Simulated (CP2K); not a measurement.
# BLYP-D3(BJ)/DZVP-MOLOPT-SR-GTH (core potential) run of WO3 (SMILES [O]=[W](=[O])=[O])

Aim: the vertical singlet–triplet gap of WO3 at BLYP-D3(BJ)/DZVP-MOLOPT-SR-GTH (core potential), from 2 runs. 

Program for the calculation: CP2K 2026.2.

**1. The molecule**

WO3: 4 atoms, total charge 0, spin state singlet. As SMILES, `[O]=[W](=[O])=[O]`. The shape is that of a PBE0-D4/def2-TZVP optimisation.

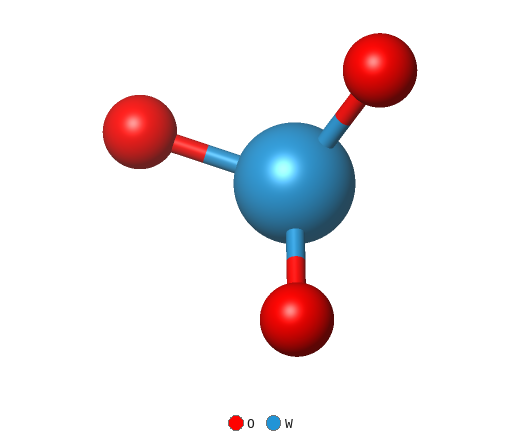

The structure, seen from a chosen angle (oxygen red, tungsten blue).

**2. The energy at BLYP-D3(BJ)/DZVP-MOLOPT-SR-GTH (core potential)**

Contents of molecule.inp:

```
&GLOBAL
    PROJECT_NAME molecule
    RUN_TYPE ENERGY
    PRINT_LEVEL MEDIUM
&END GLOBAL
&FORCE_EVAL
    METHOD QS
    &DFT
        BASIS_SET_FILE_NAME BASIS_MOLOPT
        POTENTIAL_FILE_NAME GTH_POTENTIALS
        CHARGE 0
        MULTIPLICITY 1
        &QS
            METHOD GPW
            EPS_DEFAULT 1.0E-10
        &END QS
        &MGRID
            CUTOFF 400
            REL_CUTOFF 50
            NGRIDS 4
        &END MGRID
        &POISSON
            PERIODIC NONE
            POISSON_SOLVER MULTIPOLE
        &END POISSON
        &SCF
            SCF_GUESS ATOMIC
            EPS_SCF 1.0E-06
            MAX_SCF 100
            ADDED_MOS 10
            &DIAGONALIZATION
                ALGORITHM STANDARD
            &END DIAGONALIZATION
            &MIXING
                METHOD BROYDEN_MIXING
                ALPHA 0.3
                NBUFFER 8
            &END MIXING
        &END SCF
        &XC
            &XC_FUNCTIONAL BLYP
            &END XC_FUNCTIONAL
            &VDW_POTENTIAL
                POTENTIAL_TYPE PAIR_POTENTIAL
                &PAIR_POTENTIAL
                    TYPE DFTD3(BJ)
                    PARAMETER_FILE_NAME dftd3.dat
                    REFERENCE_FUNCTIONAL BLYP
                    R_CUTOFF 15
                &END PAIR_POTENTIAL
            &END VDW_POTENTIAL
        &END XC
        &PRINT
            &MOMENTS
                PERIODIC F
                REFERENCE COM
                MAX_MOMENT 1
            &END MOMENTS
            &MO ON
                ENERGIES T
                OCCUPATION_NUMBERS T
                NDIGITS 6
                &EACH
                    QS_SCF 0
                &END EACH
                ADD_LAST NUMERIC
            &END MO
            &HIRSHFELD OFF
            &END HIRSHFELD
        &END PRINT
    &END DFT
    &SUBSYS
        &CELL
            ABC [angstrom] 8.5 9.2 9.6
            PERIODIC NONE
        &END CELL
        &COORD
            O     -0.237500     0.265200     1.555000
            W     -0.366400    -0.283700    -0.065200
            O      1.071700    -1.143300    -0.433900
            O     -0.412200     1.101500    -1.076300
        &END COORD
        &TOPOLOGY
            &CENTER_COORDINATES
            &END CENTER_COORDINATES
        &END TOPOLOGY
        &KIND O
            BASIS_SET DZVP-MOLOPT-SR-GTH-q6
            POTENTIAL GTH-BLYP-q6
        &END KIND
        &KIND W
            BASIS_SET DZVP-MOLOPT-SR-GTH-q14
            POTENTIAL GTH-BLYP-q14
        &END KIND
    &END SUBSYS
&END FORCE_EVAL
```

Run with:

```console
$ OMP_NUM_THREADS=1 cp2k.psmp -i molecule.inp > molecule.out 2>&1
```

Output:

```text
CP2K| version string:                                       CP2K version 2026.2
[...]
 GLOBAL| Method name                                                        CP2K
[...]
 GLOBAL| Run type                                                         ENERGY
[...]
 DFT| Spin restricted Kohn-Sham (RKS) calculation                            RKS
 DFT| Multiplicity                                                             1
[...]
 DFT| Charge                                                                   0
[...]
 FUNCTIONAL| BECKE88:
 FUNCTIONAL| LYP:
[...]
 QS| Method:                                                                 GPW
[...]
 QS| Density cutoff [a.u.]:                                                200.0
[...]
 QS| Relative density cutoff [a.u.]:                                        25.0
[...]
                             - Atoms:                                          4
[...]
                             - Spherical basis functions:                     65
[...]
 Number of electrons:                                                         32
[...]
     1 NoMix/Diag. 0.30E+00    0.7     1.87363031      -115.9934968851 -1.16E+02
[...]
    21 Broy./Diag. 0.30E+00    0.9     0.00000058      -116.0884496035 -7.20E-06
  *** SCF run converged in    21 steps ***
[...]
  Overlap energy of the core charge distribution:               0.00000343729157
  Self energy of the core charge distribution:               -227.54896634831269
  Core Hamiltonian energy:                                     57.59727788166590
  Hartree energy:                                              71.82548999293880
  Exchange-correlation energy:                                -17.95608163122874
  Dispersion energy:                                           -0.00617293584018
  Total energy:                                              -116.08844960348532
[...]
                     Mulliken Population Analysis
 #  Atom  Element  Kind  Atomic population                           Net charge
       1     O        1          6.305852                             -0.305852
       2     W        2         13.079096                              0.920904
       3     O        1          6.307772                             -0.307772
       4     O        1          6.307281                             -0.307281
 # Total charge                             32.000000                 -0.000000
[...]
  Dipole moment [Debye]
    X= -0.4399405E+01 Y= -0.3121535E+01 Z= -0.6972311E+00  Total=      5.4391978
 ENERGY| Total FORCE_EVAL ( QS ) energy [hartree]           -116.088449603485316
[...]
```

Run time: 20 s. Hardware: 1 thread of Arm Neoverse V1, shared host; peak memory 1.2 GiB.

**3. The triplet**

Contents of job.inp:

```
&GLOBAL
   PROJECT job
   RUN_TYPE ENERGY
   PRINT_LEVEL MEDIUM
&END GLOBAL
&FORCE_EVAL
   METHOD Quickstep
   &DFT
      BASIS_SET_FILE_NAME BASIS_MOLOPT
      POTENTIAL_FILE_NAME GTH_POTENTIALS
      MULTIPLICITY 3
      LSD T
      &QS
         METHOD GPW
         EPS_DEFAULT 1.0E-10
      &END QS
      &MGRID
         CUTOFF 400
         REL_CUTOFF 50
         NGRIDS 4
      &END MGRID
      &POISSON
         PERIODIC NONE
         POISSON_SOLVER MULTIPOLE
      &END POISSON
      &SCF
         SCF_GUESS ATOMIC
         EPS_SCF 1.0E-06
         MAX_SCF 40
         &OT
            MINIMIZER DIIS
            PRECONDITIONER FULL_ALL
         &END OT
         &OUTER_SCF
            EPS_SCF 1.0E-06
            MAX_SCF 5
         &END OUTER_SCF
      &END SCF
      &XC
         &XC_FUNCTIONAL BLYP
         &END XC_FUNCTIONAL
         &VDW_POTENTIAL
            POTENTIAL_TYPE PAIR_POTENTIAL
            &PAIR_POTENTIAL
               TYPE DFTD3(BJ)
               PARAMETER_FILE_NAME dftd3.dat
               REFERENCE_FUNCTIONAL BLYP
               R_CUTOFF 15
            &END PAIR_POTENTIAL
         &END VDW_POTENTIAL
      &END XC
      &PRINT
         &MOMENTS
            PERIODIC F
            REFERENCE COM
            MAX_MOMENT 1
         &END MOMENTS
         &MO_CUBES
            NLUMO 3
            NHOMO -1
            WRITE_CUBE F
         &END MO_CUBES
         &HIRSHFELD OFF
         &END HIRSHFELD
      &END PRINT
   &END DFT
   &SUBSYS
      &CELL
         ABC 8.5 9.2 9.6
         PERIODIC NONE
      &END CELL
      &COORD
         UNIT bohr
         O     -0.4488100     0.5011554     2.9385241
         W     -0.6923957    -0.5361153    -0.1232101
         O      2.0252195    -2.1605239    -0.8199522
         O     -0.7789451     2.0815333    -2.0339122
      &END COORD
      &TOPOLOGY
         &CENTER_COORDINATES
         &END CENTER_COORDINATES
      &END TOPOLOGY
      &KIND O
         BASIS_SET DZVP-MOLOPT-SR-GTH-q6
         POTENTIAL GTH-BLYP-q6
      &END KIND
      &KIND W
         BASIS_SET DZVP-MOLOPT-SR-GTH-q14
         POTENTIAL GTH-BLYP-q14
      &END KIND
   &END SUBSYS
&END FORCE_EVAL
```

Run with:

```console
$ OMP_NUM_THREADS=1 cp2k.psmp -i job.inp > job.out 2>&1
```

Output:

```text
CP2K| version string:                                       CP2K version 2026.2
[...]
 GLOBAL| Method name                                                        CP2K
[...]
 GLOBAL| Run type                                                         ENERGY
[...]
 DFT| Spin unrestricted (spin-polarized) Kohn-Sham calculation               UKS
 DFT| Multiplicity                                                             3
[...]
 DFT| Charge                                                                   0
[...]
 FUNCTIONAL| BECKE88:
 FUNCTIONAL| LYP:
[...]
 QS| Method:                                                                 GPW
[...]
 QS| Density cutoff [a.u.]:                                                200.0
[...]
 QS| Relative density cutoff [a.u.]:                                        25.0
[...]
                             - Atoms:                                          4
[...]
                             - Spherical basis functions:                     65
[...]
 Number of electrons:                                                         17
[...]
     1 OT DIIS     0.15E+00    1.4     0.09160669      -112.9494784542 -1.13E+02
[...]
    39 OT DIIS     0.15E+00    1.5     0.00000082      -116.0257730786 -8.83E-10
  *** SCF run converged in    39 steps ***
[...]
  Overlap energy of the core charge distribution:               0.00000343729193
  Self energy of the core charge distribution:               -227.54896634831269
  Core Hamiltonian energy:                                     57.62277457306992
  Hartree energy:                                              71.81364605832668
  Exchange-correlation energy:                                -17.90705786314709
  Dispersion energy:                                           -0.00617293585316
  Total energy:                                              -116.02577307862443
[...]
                     Mulliken Population Analysis
 #  Atom  Element  Kind  Atomic population (alpha,beta) Net charge  Spin moment
       1     O        1         3.316067     2.928275    -0.244342     0.387792
       2     W        2         7.048404     6.222180     0.729416     0.826225
       3     O        1         3.318313     2.922827    -0.241140     0.395486
       4     O        1         3.317216     2.926719    -0.243935     0.390497
 # Total charge and spin       17.000000    15.000000     0.000000     2.000000
[...]
  Dipole moment [Debye]
    X= -0.1660783E+01 Y= -0.1221367E+01 Z= -0.2887779E+00  Total=      2.0816649
[...]
 HOMO - LUMO gap [eV] :    0.570556
 ENERGY| Total FORCE_EVAL ( QS ) energy [hartree]           -116.025773078624425
[...]
```

Run time: 2 min. Hardware: 1 thread of Arm Neoverse V1, shared host; peak memory 0.87 GiB.

**4. Outcome**

Level: BLYP-D3(BJ)/DZVP-MOLOPT-SR-GTH (core potential).

| quantity | value |
| --- | --- |
| singlet: total energy | -116.08845 Eh |
| singlet: dipole moment | 5.44 D |
| singlet: HOMO energy | -7.15 eV |
| singlet: LUMO energy | -5.63 eV |
| singlet: HOMO–LUMO gap | 1.52 eV |
| singlet: dispersion energy | -16.21 kJ/mol |
| triplet: total energy | -116.02577 Eh |
| triplet: dipole moment | 2.08 D |
| triplet: HOMO energy (highest over α and β) | -5.53 eV |
| triplet: dispersion energy | -16.21 kJ/mol |
| triplet: ⟨S²⟩ | 2.012 |
| vertical energy of the triplet above the singlet | 1.706 eV |

**Reading.** At this shape the triplet lies 1.71 eV (39 kcal/mol) above the singlet. Mulliken charges (singlet) run from -0.31 on O3 to +0.92 on W2; they depend strongly on the basis.
